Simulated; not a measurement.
**Molecular dynamics of WH2Cl4O (part 1 of 5)**

- system: WH2Cl4O
- method: RKS PBE0/def2-SVP

It belongs to a series of runs on one base structure; here: dynamics from the start.

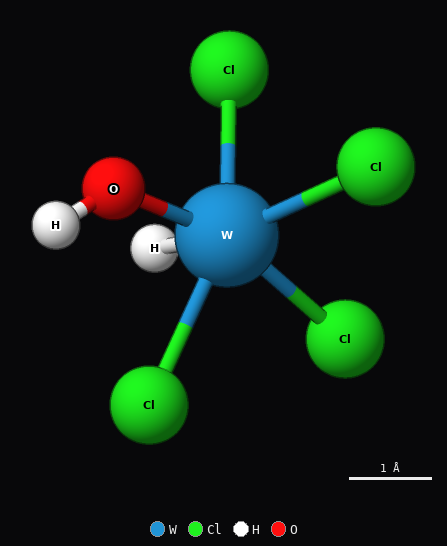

The starting structure (ball-and-stick view, seen at a tilt). Sticks mark near contacts. Bond lengths as drawn: Cl–W 2.29 to 2.33 Å, H–O 0.97 Å, H–W 1.68 Å and O–W 1.85 Å.

### Input
```yaml
crystal:
  periodic: [false, false, false]
  atoms:
    - { symbol: W, position_ang: [0.258784, -0.004437, 0.124466] }
    - { symbol: Cl, position_ang: [0.077761, 0.240822, 2.424644] }
    - { symbol: Cl, position_ang: [2.523877, 0.371577, 0.43564] }
    - { symbol: Cl, position_ang: [0.040685, 2.166005, -0.586805] }
    - { symbol: H, position_ang: [-1.347665, 0.298754, 0.526324] }
    - { symbol: O, position_ang: [0.205611, -1.845807, 0.2574] }
    - { symbol: H, position_ang: [-0.071002, -2.557813, -0.33571] }
    - { symbol: Cl, position_ang: [-0.636451, -0.496201, -1.973659] }
basis:
  gaussian: { orbitals: def2-SVP }
hamiltonian:
  xc: pbe0
md:
  timestep: 0.5
  n_steps: 150
  ensemble: nve
  temperature: 300.0
  initial_velocities: maxwell_boltzmann
  seed: 864344
```

Run as:
```bash
dft run input.yaml --threads 2 --pin off --max-ram 3072MiB --backend cpu --events-out ev --progress --plain --runs-dir out
```

### The program's output
```
Engine: dft, x86_64-unknown-linux-gnu
Functional definition: PBE0
  parameter a = 0.25
  parameter kappa = 0.804
  parameter beta = 0.06672455060314922
  exchange = (1 - a)*pbe_x(kappa = kappa, mu = beta*pi^2/3) + a*exact_x
  correlation = pbe_c(beta = beta)
1292 factors; integrals over basis functions are off by at most 2.4e-4 eV
mean field evaluation 1: about -53956.9087 eV, gradient 6.0e1 eV
mean field evaluation 2: about -53837.5369 eV, gradient 2.4e2 eV
mean field evaluation 4: about -53963.0381 eV, gradient 2.3e1 eV
mean field evaluation 8: about -53964.3393 eV, gradient 4.3e-1 eV
mean field evaluation 16: about -53964.3400 eV, gradient 1.9e-4 eV
mean field -53964.33996091 eV, -1983.1529152201 hartree, gradient 1.4e-5 eV, S^2 0.000000; 0 other end points of the search recorded, 0 dependent functions left out
the calculation of the forces begins
reference -53964.34001193 eV, -1983.1529170949 hartree; 46, 46 occupied and 82, 82 virtual orbitals, 1292 factors
md step     0: t =     0.00 fs  T =   300.0 K  F+E_penalty+E_count = -53964.33996091 eV  E_kin = 0.232668 eV  conserved = -53964.10729291 eV  (34 SCF iters)
these checks for a lower state are left out or cut short: starts, cluster_reference, orbital_swaps, neighbouring_geometries, increment
1292 factors; integrals over basis functions are off by at most 2.5e-4 eV
mean field -53964.33855644 eV, -1983.1528636068 hartree, gradient 1.8e-5 eV, S^2 0.000000; 0 other end points of the search recorded, 0 dependent functions left out
the calculation of the forces begins
reference -53964.33860746 eV, -1983.1528654817 hartree; 46, 46 occupied and 82, 82 virtual orbitals, 1292 factors
md step     1: t =     0.50 fs  T =   298.2 K  F+E_penalty+E_count = -53964.33855644 eV  E_kin = 0.231288 eV  conserved = -53964.10726795 eV  (38 SCF iters)
[... from here on the SCF iterations and repeated set-up lines of each step are left out, up to the last step ...]
md step     2: t =     1.00 fs  T =   293.2 K  F+E_penalty+E_count = -53964.33461918 eV  E_kin = 0.227408 eV  conserved = -53964.10721148 eV  (38 SCF iters)
md step     3: t =     1.50 fs  T =   286.1 K  F+E_penalty+E_count = -53964.32901468 eV  E_kin = 0.221868 eV  conserved = -53964.10714622 eV  (38 SCF iters)
md step     4: t =     2.00 fs  T =   278.1 K  F+E_penalty+E_count = -53964.32274730 eV  E_kin = 0.215649 eV  conserved = -53964.10709804 eV  (39 SCF iters)
md step     5: t =     2.50 fs  T =   270.1 K  F+E_penalty+E_count = -53964.31656759 eV  E_kin = 0.209487 eV  conserved = -53964.10708109 eV  (39 SCF iters)
md step     6: t =     3.00 fs  T =   262.6 K  F+E_penalty+E_count = -53964.31075569 eV  E_kin = 0.203665 eV  conserved = -53964.10709056 eV  (40 SCF iters)
md step     7: t =     3.50 fs  T =   255.4 K  F+E_penalty+E_count = -53964.30518921 eV  E_kin = 0.198081 eV  conserved = -53964.10710800 eV  (40 SCF iters)
md step     8: t =     4.00 fs  T =   248.2 K  F+E_penalty+E_count = -53964.29962030 eV  E_kin = 0.192506 eV  conserved = -53964.10711429 eV  (39 SCF iters)
md step     9: t =     4.50 fs  T =   240.9 K  F+E_penalty+E_count = -53964.29396595 eV  E_kin = 0.186865 eV  conserved = -53964.10710138 eV  (39 SCF iters)
md step    10: t =     5.00 fs  T =   233.8 K  F+E_penalty+E_count = -53964.28843482 eV  E_kin = 0.181360 eV  conserved = -53964.10707492 eV  (39 SCF iters)
md step    11: t =     5.50 fs  T =   227.4 K  F+E_penalty+E_count = -53964.28344062 eV  E_kin = 0.176391 eV  conserved = -53964.10705008 eV  (39 SCF iters)
md step    12: t =     6.00 fs  T =   222.2 K  F+E_penalty+E_count = -53964.27937078 eV  E_kin = 0.172328 eV  conserved = -53964.10704257 eV  (38 SCF iters)
md step    13: t =     6.50 fs  T =   218.3 K  F+E_penalty+E_count = -53964.27634162 eV  E_kin = 0.169280 eV  conserved = -53964.10706151 eV  (38 SCF iters)
md step    14: t =     7.00 fs  T =   215.3 K  F+E_penalty+E_count = -53964.27405621 eV  E_kin = 0.166951 eV  conserved = -53964.10710518 eV  (39 SCF iters)
md step    15: t =     7.50 fs  T =   212.3 K  F+E_penalty+E_count = -53964.27183361 eV  E_kin = 0.164673 eV  conserved = -53964.10716064 eV  (37 SCF iters)
md step    16: t =     8.00 fs  T =   208.4 K  F+E_penalty+E_count = -53964.26881534 eV  E_kin = 0.161608 eV  conserved = -53964.10720709 eV  (37 SCF iters)
md step    17: t =     8.50 fs  T =   202.5 K  F+E_penalty+E_count = -53964.26429062 eV  E_kin = 0.157067 eV  conserved = -53964.10722399 eV  (34 SCF iters)
md step    18: t =     9.00 fs  T =   194.5 K  F+E_penalty+E_count = -53964.25801888 eV  E_kin = 0.150819 eV  conserved = -53964.10719961 eV  (37 SCF iters)
md step    19: t =     9.50 fs  T =   184.7 K  F+E_penalty+E_count = -53964.25040401 eV  E_kin = 0.143265 eV  conserved = -53964.10713895 eV  (37 SCF iters)
md step    20: t =    10.00 fs  T =   174.5 K  F+E_penalty+E_count = -53964.24240756 eV  E_kin = 0.135343 eV  conserved = -53964.10706440 eV  (37 SCF iters)
md step    21: t =    10.50 fs  T =   165.3 K  F+E_penalty+E_count = -53964.23520556 eV  E_kin = 0.128202 eV  conserved = -53964.10700376 eV  (37 SCF iters)
md step    22: t =    11.00 fs  T =   158.3 K  F+E_penalty+E_count = -53964.22975339 eV  E_kin = 0.122776 eV  conserved = -53964.10697694 eV  (38 SCF iters)
md step    23: t =    11.50 fs  T =   154.1 K  F+E_penalty+E_count = -53964.22648247 eV  E_kin = 0.119498 eV  conserved = -53964.10698492 eV  (38 SCF iters)
md step    24: t =    12.00 fs  T =   152.5 K  F+E_penalty+E_count = -53964.22528157 eV  E_kin = 0.118269 eV  conserved = -53964.10701271 eV  (39 SCF iters)
md step    25: t =    12.50 fs  T =   153.0 K  F+E_penalty+E_count = -53964.22572344 eV  E_kin = 0.118682 eV  conserved = -53964.10704122 eV  (39 SCF iters)
md step    26: t =    13.00 fs  T =   155.1 K  F+E_penalty+E_count = -53964.22735765 eV  E_kin = 0.120298 eV  conserved = -53964.10705917 eV  (39 SCF iters)
md step    27: t =    13.50 fs  T =   158.4 K  F+E_penalty+E_count = -53964.22988970 eV  E_kin = 0.122823 eV  conserved = -53964.10706709 eV  (39 SCF iters)
md step    28: t =    14.00 fs  T =   162.6 K  F+E_penalty+E_count = -53964.23317857 eV  E_kin = 0.126105 eV  conserved = -53964.10707374 eV  (39 SCF iters)
md step    29: t =    14.50 fs  T =   167.6 K  F+E_penalty+E_count = -53964.23710375 eV  E_kin = 0.130015 eV  conserved = -53964.10708920 eV  (39 SCF iters)
md step    30: t =    15.00 fs  T =   173.2 K  F+E_penalty+E_count = -53964.24140781 eV  E_kin = 0.134289 eV  conserved = -53964.10711883 eV  (38 SCF iters)
md step    31: t =    15.50 fs  T =   178.5 K  F+E_penalty+E_count = -53964.24561237 eV  E_kin = 0.138452 eV  conserved = -53964.10716027 eV  (39 SCF iters)
md step    32: t =    16.00 fs  T =   182.9 K  F+E_penalty+E_count = -53964.24905938 eV  E_kin = 0.141858 eV  conserved = -53964.10720173 eV  (40 SCF iters)
md step    33: t =    16.50 fs  T =   185.5 K  F+E_penalty+E_count = -53964.25108682 eV  E_kin = 0.143858 eV  conserved = -53964.10722844 eV  (39 SCF iters)
md step    34: t =    17.00 fs  T =   185.7 K  F+E_penalty+E_count = -53964.25127561 eV  E_kin = 0.144050 eV  conserved = -53964.10722555 eV  (39 SCF iters)
md step    35: t =    17.50 fs  T =   183.7 K  F+E_penalty+E_count = -53964.24967826 eV  E_kin = 0.142491 eV  conserved = -53964.10718715 eV  (34 SCF iters)
md step    36: t =    18.00 fs  T =   180.2 K  F+E_penalty+E_count = -53964.24690025 eV  E_kin = 0.139777 eV  conserved = -53964.10712288 eV  (40 SCF iters)
md step    37: t =    18.50 fs  T =   176.5 K  F+E_penalty+E_count = -53964.24394580 eV  E_kin = 0.136890 eV  conserved = -53964.10705600 eV  (40 SCF iters)
md step    38: t =    19.00 fs  T =   173.9 K  F+E_penalty+E_count = -53964.24185621 eV  E_kin = 0.134843 eV  conserved = -53964.10701301 eV  (40 SCF iters)
md step    39: t =    19.50 fs  T =   173.2 K  F+E_penalty+E_count = -53964.24130253 eV  E_kin = 0.134293 eV  conserved = -53964.10700907 eV  (39 SCF iters)
md step    40: t =    20.00 fs  T =   174.5 K  F+E_penalty+E_count = -53964.24235368 eV  E_kin = 0.135314 eV  conserved = -53964.10703947 eV  (40 SCF iters)
md step    41: t =    20.50 fs  T =   177.2 K  F+E_penalty+E_count = -53964.24454661 eV  E_kin = 0.137462 eV  conserved = -53964.10708417 eV  (40 SCF iters)
md step    42: t =    21.00 fs  T =   180.6 K  F+E_penalty+E_count = -53964.24719370 eV  E_kin = 0.140073 eV  conserved = -53964.10712025 eV  (38 SCF iters)
md step    43: t =    21.50 fs  T =   183.9 K  F+E_penalty+E_count = -53964.24972895 eV  E_kin = 0.142593 eV  conserved = -53964.10713585 eV  (38 SCF iters)
md step    44: t =    22.00 fs  T =   186.7 K  F+E_penalty+E_count = -53964.25189690 eV  E_kin = 0.144763 eV  conserved = -53964.10713362 eV  (38 SCF iters)
md step    45: t =    22.50 fs  T =   189.0 K  F+E_penalty+E_count = -53964.25372044 eV  E_kin = 0.146595 eV  conserved = -53964.10712594 eV  (38 SCF iters)
md step    46: t =    23.00 fs  T =   191.1 K  F+E_penalty+E_count = -53964.25531285 eV  E_kin = 0.148186 eV  conserved = -53964.10712666 eV  (38 SCF iters)
md step    47: t =    23.50 fs  T =   192.8 K  F+E_penalty+E_count = -53964.25666161 eV  E_kin = 0.149518 eV  conserved = -53964.10714358 eV  (39 SCF iters)
md step    48: t =    24.00 fs  T =   193.8 K  F+E_penalty+E_count = -53964.25750246 eV  E_kin = 0.150327 eV  conserved = -53964.10717519 eV  (39 SCF iters)
md step    49: t =    24.50 fs  T =   193.6 K  F+E_penalty+E_count = -53964.25734546 eV  E_kin = 0.150136 eV  conserved = -53964.10720968 eV  (39 SCF iters)
md step    50: t =    25.00 fs  T =   191.4 K  F+E_penalty+E_count = -53964.25565690 eV  E_kin = 0.148427 eV  conserved = -53964.10722948 eV  (38 SCF iters)
md step    51: t =    25.50 fs  T =   186.9 K  F+E_penalty+E_count = -53964.25213239 eV  E_kin = 0.144914 eV  conserved = -53964.10721833 eV  (39 SCF iters)
md step    52: t =    26.00 fs  T =   180.2 K  F+E_penalty+E_count = -53964.24694750 eV  E_kin = 0.139778 eV  conserved = -53964.10716956 eV  (38 SCF iters)
md step    53: t =    26.50 fs  T =   172.5 K  F+E_penalty+E_count = -53964.24085323 eV  E_kin = 0.133760 eV  conserved = -53964.10709366 eV  (34 SCF iters)
md step    54: t =    27.00 fs  T =   165.0 K  F+E_penalty+E_count = -53964.23501768 eV  E_kin = 0.128002 eV  conserved = -53964.10701555 eV  (40 SCF iters)
md step    55: t =    27.50 fs  T =   159.5 K  F+E_penalty+E_count = -53964.23063987 eV  E_kin = 0.123675 eV  conserved = -53964.10696525 eV  (40 SCF iters)
md step    56: t =    28.00 fs  T =   156.7 K  F+E_penalty+E_count = -53964.22849334 eV  E_kin = 0.121531 eV  conserved = -53964.10696208 eV  (40 SCF iters)
md step    57: t =    28.50 fs  T =   156.8 K  F+E_penalty+E_count = -53964.22863403 eV  E_kin = 0.121630 eV  conserved = -53964.10700418 eV  (40 SCF iters)
md step    58: t =    29.00 fs  T =   159.1 K  F+E_penalty+E_count = -53964.23042831 eV  E_kin = 0.123358 eV  conserved = -53964.10707045 eV  (39 SCF iters)
md step    59: t =    29.50 fs  T =   162.1 K  F+E_penalty+E_count = -53964.23287131 eV  E_kin = 0.125738 eV  conserved = -53964.10713294 eV  (39 SCF iters)
md step    60: t =    30.00 fs  T =   164.8 K  F+E_penalty+E_count = -53964.23500911 eV  E_kin = 0.127837 eV  conserved = -53964.10717198 eV  (39 SCF iters)
md step    61: t =    30.50 fs  T =   166.4 K  F+E_penalty+E_count = -53964.23624819 eV  E_kin = 0.129067 eV  conserved = -53964.10718163 eV  (38 SCF iters)
md step    62: t =    31.00 fs  T =   166.7 K  F+E_penalty+E_count = -53964.23644579 eV  E_kin = 0.129276 eV  conserved = -53964.10716932 eV  (39 SCF iters)
md step    63: t =    31.50 fs  T =   165.9 K  F+E_penalty+E_count = -53964.23579574 eV  E_kin = 0.128647 eV  conserved = -53964.10714892 eV  (38 SCF iters)
md step    64: t =    32.00 fs  T =   164.4 K  F+E_penalty+E_count = -53964.23461233 eV  E_kin = 0.127479 eV  conserved = -53964.10713345 eV  (37 SCF iters)
md step    65: t =    32.50 fs  T =   162.5 K  F+E_penalty+E_count = -53964.23312682 eV  E_kin = 0.125997 eV  conserved = -53964.10712958 eV  (38 SCF iters)
md step    66: t =    33.00 fs  T =   160.2 K  F+E_penalty+E_count = -53964.23138258 eV  E_kin = 0.124247 eV  conserved = -53964.10713588 eV  (37 SCF iters)
md step    67: t =    33.50 fs  T =   157.5 K  F+E_penalty+E_count = -53964.22926301 eV  E_kin = 0.122120 eV  conserved = -53964.10714288 eV  (38 SCF iters)
md step    68: t =    34.00 fs  T =   154.1 K  F+E_penalty+E_count = -53964.22663814 eV  E_kin = 0.119500 eV  conserved = -53964.10713852 eV  (37 SCF iters)
md step    69: t =    34.50 fs  T =   150.1 K  F+E_penalty+E_count = -53964.22355616 eV  E_kin = 0.116442 eV  conserved = -53964.10711420 eV  (38 SCF iters)
md step    70: t =    35.00 fs  T =   146.1 K  F+E_penalty+E_count = -53964.22037646 eV  E_kin = 0.113305 eV  conserved = -53964.10707177 eV  (40 SCF iters)
md step    71: t =    35.50 fs  T =   142.8 K  F+E_penalty+E_count = -53964.21774125 eV  E_kin = 0.110716 eV  conserved = -53964.10702486 eV  (36 SCF iters)
md step    72: t =    36.00 fs  T =   141.0 K  F+E_penalty+E_count = -53964.21635882 eV  E_kin = 0.109364 eV  conserved = -53964.10699485 eV  (40 SCF iters)
md step    73: t =    36.50 fs  T =   141.4 K  F+E_penalty+E_count = -53964.21667941 eV  E_kin = 0.109681 eV  conserved = -53964.10699851 eV  (40 SCF iters)
md step    74: t =    37.00 fs  T =   143.9 K  F+E_penalty+E_count = -53964.21864134 eV  E_kin = 0.111604 eV  conserved = -53964.10703767 eV  (39 SCF iters)
md step    75: t =    37.50 fs  T =   147.7 K  F+E_penalty+E_count = -53964.22164248 eV  E_kin = 0.114545 eV  conserved = -53964.10709771 eV  (39 SCF iters)
md step    76: t =    38.00 fs  T =   151.6 K  F+E_penalty+E_count = -53964.22476134 eV  E_kin = 0.117606 eV  conserved = -53964.10715575 eV  (38 SCF iters)
md step    77: t =    38.50 fs  T =   154.6 K  F+E_penalty+E_count = -53964.22710417 eV  E_kin = 0.119911 eV  conserved = -53964.10719318 eV  (38 SCF iters)
md step    78: t =    39.00 fs  T =   155.9 K  F+E_penalty+E_count = -53964.22809499 eV  E_kin = 0.120892 eV  conserved = -53964.10720259 eV  (37 SCF iters)
md step    79: t =    39.50 fs  T =   155.2 K  F+E_penalty+E_count = -53964.22759142 eV  E_kin = 0.120402 eV  conserved = -53964.10718899 eV  (37 SCF iters)
md step    80: t =    40.00 fs  T =   153.0 K  F+E_penalty+E_count = -53964.22581549 eV  E_kin = 0.118652 eV  conserved = -53964.10716357 eV  (37 SCF iters)
md step    81: t =    40.50 fs  T =   149.6 K  F+E_penalty+E_count = -53964.22317828 eV  E_kin = 0.116040 eV  conserved = -53964.10713803 eV  (37 SCF iters)
md step    82: t =    41.00 fs  T =   145.7 K  F+E_penalty+E_count = -53964.22009441 eV  E_kin = 0.112974 eV  conserved = -53964.10711997 eV  (37 SCF iters)
md step    83: t =    41.50 fs  T =   141.5 K  F+E_penalty+E_count = -53964.21686054 eV  E_kin = 0.109750 eV  conserved = -53964.10711079 eV  (37 SCF iters)
md step    84: t =    42.00 fs  T =   137.4 K  F+E_penalty+E_count = -53964.21363261 eV  E_kin = 0.106527 eV  conserved = -53964.10710610 eV  (39 SCF iters)
md step    85: t =    42.50 fs  T =   133.3 K  F+E_penalty+E_count = -53964.21049600 eV  E_kin = 0.103398 eV  conserved = -53964.10709817 eV  (39 SCF iters)
md step    86: t =    43.00 fs  T =   129.6 K  F+E_penalty+E_count = -53964.20758745 eV  E_kin = 0.100507 eV  conserved = -53964.10708008 eV  (39 SCF iters)
md step    87: t =    43.50 fs  T =   126.6 K  F+E_penalty+E_count = -53964.20519982 eV  E_kin = 0.098148 eV  conserved = -53964.10705149 eV  (40 SCF iters)
md step    88: t =    44.00 fs  T =   124.8 K  F+E_penalty+E_count = -53964.20378759 eV  E_kin = 0.096767 eV  conserved = -53964.10702081 eV  (40 SCF iters)
md step    89: t =    44.50 fs  T =   124.8 K  F+E_penalty+E_count = -53964.20383029 eV  E_kin = 0.096826 eV  conserved = -53964.10700392 eV  (40 SCF iters)
md step    90: t =    45.00 fs  T =   127.1 K  F+E_penalty+E_count = -53964.20558562 eV  E_kin = 0.098570 eV  conserved = -53964.10701596 eV  (34 SCF iters)
md step    91: t =    45.50 fs  T =   131.3 K  F+E_penalty+E_count = -53964.20885877 eV  E_kin = 0.101798 eV  conserved = -53964.10706088 eV  (39 SCF iters)
md step    92: t =    46.00 fs  T =   136.4 K  F+E_penalty+E_count = -53964.21294319 eV  E_kin = 0.105816 eV  conserved = -53964.10712674 eV  (40 SCF iters)
md step    93: t =    46.50 fs  T =   141.3 K  F+E_penalty+E_count = -53964.21680617 eV  E_kin = 0.109616 eV  conserved = -53964.10719019 eV  (39 SCF iters)
md step    94: t =    47.00 fs  T =   144.7 K  F+E_penalty+E_count = -53964.21944883 eV  E_kin = 0.112221 eV  conserved = -53964.10722816 eV  (39 SCF iters)
md step    95: t =    47.50 fs  T =   145.7 K  F+E_penalty+E_count = -53964.22026469 eV  E_kin = 0.113036 eV  conserved = -53964.10722863 eV  (37 SCF iters)
md step    96: t =    48.00 fs  T =   144.5 K  F+E_penalty+E_count = -53964.21923138 eV  E_kin = 0.112037 eV  conserved = -53964.10719475 eV  (38 SCF iters)
md step    97: t =    48.50 fs  T =   141.5 K  F+E_penalty+E_count = -53964.21687002 eV  E_kin = 0.109729 eV  conserved = -53964.10714068 eV  (38 SCF iters)
md step    98: t =    49.00 fs  T =   137.9 K  F+E_penalty+E_count = -53964.21402300 eV  E_kin = 0.106938 eV  conserved = -53964.10708545 eV  (39 SCF iters)
md step    99: t =    49.50 fs  T =   134.8 K  F+E_penalty+E_count = -53964.21155699 eV  E_kin = 0.104512 eV  conserved = -53964.10704510 eV  (40 SCF iters)
md step   100: t =    50.00 fs  T =   132.9 K  F+E_penalty+E_count = -53964.21010690 eV  E_kin = 0.103079 eV  conserved = -53964.10702832 eV  (39 SCF iters)
md step   101: t =    50.50 fs  T =   132.7 K  F+E_penalty+E_count = -53964.20993783 eV  E_kin = 0.102904 eV  conserved = -53964.10703397 eV  (39 SCF iters)
md step   102: t =    51.00 fs  T =   134.0 K  F+E_penalty+E_count = -53964.21095886 eV  E_kin = 0.103906 eV  conserved = -53964.10705290 eV  (39 SCF iters)
md step   103: t =    51.50 fs  T =   136.4 K  F+E_penalty+E_count = -53964.21286855 eV  E_kin = 0.105797 eV  conserved = -53964.10707106 eV  (39 SCF iters)
```

The PBE0/def2-SVP dynamics run behind this (8 atoms in its input) needed 13 min of wall time on 2 threads of Intel Xeon Platinum 8223CL (Skylake/Cascade Lake), with a peak memory of 0.39 GiB. The host was shared, so the time is rough. The program was a development build.
